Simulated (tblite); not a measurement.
# CH6FPSi (SMILES C[SiH](F)P): GFN1-xTB

Aim: the vertical ionisation energy of CH6FPSi at GFN1-xTB, from 2 runs. 

Program for the calculation: tblite 0.8.0.

34 further runs of the same task are left out: 34 set aside as unsound or not needed.

## (1) The molecule

CH6FPSi: 10 atoms, total charge 0, spin state singlet. As SMILES, `C[SiH](F)P`. Geometry: relaxed at GFN2-xTB. This is one conformer, not always the lowest.

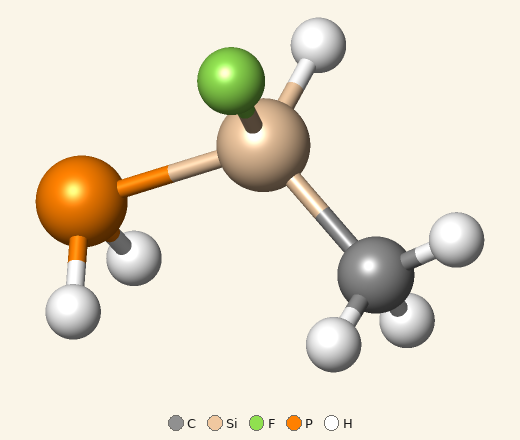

Viewed from a chosen angle; carbon grey, silicon light orange, fluorine green, phosphorus orange, hydrogen white.

## (2) Energy and gradient at GFN1-xTB

The input, run.py:

```python
import json
import numpy as np
from tblite.interface import Calculator

symbols = ["C", "Si", "F", "P", "H", "H", "H", "H", "H", "H"]
numbers = np.array([6, 14, 9, 15, 1, 1, 1, 1, 1, 1])
positions = np.array([  # bohr
    [0.067614, 2.599677, 0.183247],
    [-0.709158, -0.754964, 1.202924],
    [0.784331, -1.217324, 3.829454],
    [0.563668, -3.842116, -1.407714],
    [-0.945298, 3.122905, -1.522855],
    [-0.439248, 3.940476, 1.652150],
    [2.076828, 2.817601, -0.190314],
    [-3.356210, -1.095890, 1.891219],
    [-0.794687, -2.940622, -3.455345],
    [2.752178, -2.629743, -2.182747],
])

tb = Calculator("GFN1-xTB", numbers, positions, charge=0, uhf=0)
tb.set("accuracy", 0.1)
tb.add("spin-polarization", 1.0)
sp = tb.singlepoint()

print(f"Total energy: {sp.get('energy') * 627.5095:.8f} kcal/mol")
eps = np.atleast_2d(sp.get("orbital-energies")) * 27.211386
occ = np.atleast_2d(sp.get("orbital-occupations"))
filled = occ.sum(axis=0) if eps.shape[0] == 1 else occ[0]
homo = np.nonzero(filled > 0.5)[0].max()
print("  MO   occupation   energy/eV")
for i in range(max(0, homo - 4), min(eps.shape[1], homo + 5)):
    print(f"{i + 1:4d} {filled[i]:10.4f} {eps[0, i]:12.4f}")
mu = sp.get("dipole") * 2.541746
print(f"dipole: {np.linalg.norm(mu):.4f} D, components " + " ".join(f"{c:.4f}" for c in mu))
q = sp.get("charges")
g = sp.get("gradient")
print("atom     charge      dE/dx        dE/dy        dE/dz   (Eh/bohr)")
for i, s in enumerate(symbols):
    print(f"{s:<2}{i + 1:<3} {q[i]:9.4f} {g[i, 0]:12.7f} {g[i, 1]:12.7f} {g[i, 2]:12.7f}")
print(f"gradient norm {np.linalg.norm(g):.6f} Eh/bohr")
out = {k: np.asarray(sp.get(k)).tolist() for k in ("energy", "gradient", "charges", "dipole", "orbital-energies", "orbital-occupations")}
out.update(symbols=symbols, positions=(positions * 0.529177210903).tolist())
json.dump(out, open("results.json", "w"))
```

On the command line:

```console
$ python run.py
```

Log:

```text
------------------------------------------------------------
  cycle        total energy    energy error   density error
------------------------------------------------------------
      1     -15.02953944919  -1.5136784E+01   3.2740771E-01
      2     -15.07022788825  -4.0688439E-02   1.8869116E-01
      3     -15.06994517203   2.8271622E-04   3.1246362E-02
      4     -15.07047377492  -5.2860289E-04   1.1604111E-02
      5     -15.07118821627  -7.1444135E-04   2.7371762E-03
      6     -15.07119696191  -8.7456458E-06   7.6907441E-04
      7     -15.07119831948  -1.3575667E-06   2.6491882E-04
      8     -15.07119848684  -1.6736163E-07   2.0289089E-04
      9     -15.07119874725  -2.6040812E-07   1.2845459E-05
     10     -15.07119874747  -2.1803181E-10   5.5162442E-06
     11     -15.07119874763  -1.5790036E-10   6.7414862E-07
------------------------------------------------------------

 total:                                   0.026 sec
Total energy: -9457.32039052 kcal/mol
  MO   occupation   energy/eV
   9     1.0000     -13.7417
  10     1.0000     -13.4716
  11     1.0000     -12.5356
  12     1.0000     -12.0232
  13     1.0000     -10.7859
  14     0.0000      -5.2589
  15     0.0000      -4.9276
  16     0.0000      -4.1687
  17     0.0000      -3.8550
dipole: 2.8053 D, components -0.4371 1.9242 -1.9940
atom     charge      dE/dx        dE/dy        dE/dz   (Eh/bohr)
C 1     -0.1885    0.0043834    0.0055616   -0.0040153
Si2      0.3611   -0.0073089    0.0154508   -0.0050872
F 3     -0.2485    0.0056854   -0.0026423    0.0076739
P 4     -0.0755    0.0036745    0.0002803   -0.0070591
H 5      0.0398    0.0008290   -0.0043135    0.0040564
H 6      0.0534    0.0002322   -0.0066270   -0.0019920
H 7      0.0500   -0.0038910   -0.0025587    0.0013918
H 8     -0.0594   -0.0017447   -0.0030359   -0.0005542
H 9      0.0294    0.0023009   -0.0002695    0.0045776
H 10     0.0383   -0.0041608   -0.0018457    0.0010082
gradient norm 0.026718 Eh/bohr
```

Run time: 0.43 s. Hardware: 1 thread of Intel Xeon at 2.50GHz (Skylake/Cascade Lake), shared host.

## (3) The doublet cation at the same level

The input, run.py:

```python
import json
import numpy as np
from ase import Atoms
from ase.units import Bohr
from tblite.ase import TBLite
from ase.units import Hartree
from ase.units import Debye

mol = Atoms(["C", "Si", "F", "P", "H", "H", "H", "H", "H", "H"], positions=Bohr * np.array([
    [0.067614, 2.599677, 0.183247],
    [-0.709158, -0.754964, 1.202924],
    [0.784331, -1.217324, 3.829454],
    [0.563668, -3.842116, -1.407714],
    [-0.945298, 3.122905, -1.522855],
    [-0.439248, 3.940476, 1.652150],
    [2.076828, 2.817601, -0.190314],
    [-3.356210, -1.095890, 1.891219],
    [-0.794687, -2.940622, -3.455345],
    [2.752178, -2.629743, -2.182747],
]))
start = mol.get_positions()

mol.calc = TBLite(
    method="GFN1-xTB",
    charge=1,
    multiplicity=2,
    accuracy=0.1,
    spin_polarization=1.0,
    verbosity=0,
)
print(f"Potential energy: {mol.get_potential_energy() / Hartree:.6f} Eh")
print(f"Dipole: {np.linalg.norm(mol.get_dipole_moment()) / Debye:.4f} D")
for a, q in zip(mol, mol.get_charges()):
    print(f"{a.symbol}{a.index + 1} {q:+.4f}")
print("Forces (eV/angstrom):")
for a, F in zip(mol, mol.get_forces()):
    print(f"{a.symbol:<2} {F[0]:11.6f} {F[1]:11.6f} {F[2]:11.6f}")
json.dump(dict(energy=mol.get_potential_energy(), forces=mol.get_forces().tolist(), dipole=mol.get_dipole_moment().tolist(), charges=mol.get_charges().tolist(),
               symbols=mol.get_chemical_symbols(), start=start.tolist(), final=mol.positions.tolist()), open("results.json", "w"))
```

On the command line:

```console
$ python run.py
```

Log:

```text
Potential energy: -14.560100 Eh
Dipole: 3.5305 D
C1 -0.1122
Si2 +0.5676
F3 -0.1807
P4 +0.1052
H5 +0.0901
H6 +0.1253
H7 +0.0989
H8 +0.0295
H9 +0.1338
H10 +0.1426
Forces (eV/angstrom):
C     0.245942   -0.226340   -0.511250
Si   -0.012321    0.033962    2.148419
F    -0.513911    0.129542   -1.079837
P     0.022058    0.304629   -0.164290
H    -0.092508    0.128758   -0.231518
H    -0.134299    0.016547    0.361508
H     0.266068    0.157156   -0.065796
H     0.024886   -0.160175   -0.090695
H    -0.065308   -0.195068   -0.249450
H     0.259393   -0.189012   -0.117092
```

Run time: 0.45 s. Hardware: 1 thread of Intel Xeon at 2.50GHz (Skylake/Cascade Lake), shared host.

## (4) What came out

Level: GFN1-xTB.

```
                                          quantity         value
                     singlet CH6FPSi: total energy  -15.07120 Eh
                    singlet CH6FPSi: dipole moment        2.81 D
                      singlet CH6FPSi: HOMO energy     -10.79 eV
                      singlet CH6FPSi: LUMO energy      -5.26 eV
                    singlet CH6FPSi: HOMO–LUMO gap       5.53 eV
         singlet CH6FPSi: largest force on an atom    0.917 eV/Å
                      doublet cation: total energy  -14.56010 Eh
          doublet cation: largest force on an atom    2.149 eV/Å
vertical ionisation energy (to the doublet cation)     13.908 eV
```

What this shows: The vertical ionisation energy comes to 13.91 eV (321 kcal/mol). The largest force (singlet CH6FPSi) is 0.92 eV/Å: the shape isn't a stationary point for this species at this level. No empirical shift is applied, and without it xTB methods put this difference several eV too high. Mulliken charges (singlet CH6FPSi) run from -0.25 on F3 to +0.36 on Si2.
